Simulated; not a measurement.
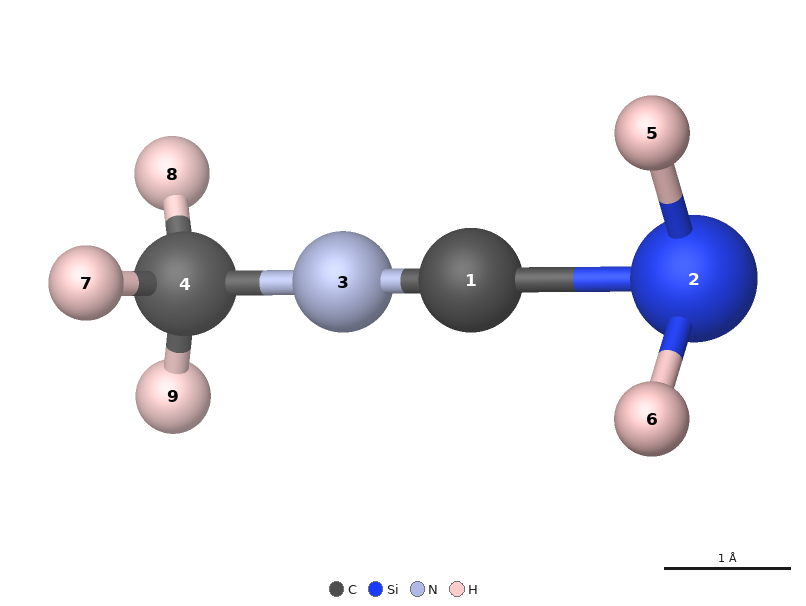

The view is orthographic, and the bar gives the scale. The geometry was computed by an optimisation with PBE0-D4/def2-TZVP. No frequency run is at hand to confirm it as a minimum.

Reconstruct the coordinates (Å) as seen: x to the right, y up, z towards the viewer, origin at the mean of the atomic positions.

```xyz
9
C2H5NSi
C    0.72   0.01   0.23
Si   2.50   0.02   0.83
N   -0.30  -0.01  -0.33
C   -1.56  -0.02  -0.95
H    2.16   1.18   1.75
H    2.16  -1.10   1.80
H   -2.35  -0.02  -0.19
H   -1.67   0.86  -1.58
H   -1.66  -0.92  -1.56
```

Run time: the PBE0-D4/def2-TZVP run behind this (9 atoms in its input) took 31 s (wall time) on 2 threads of Arm Neoverse V1. The host was shared with other jobs. The program was a development build.
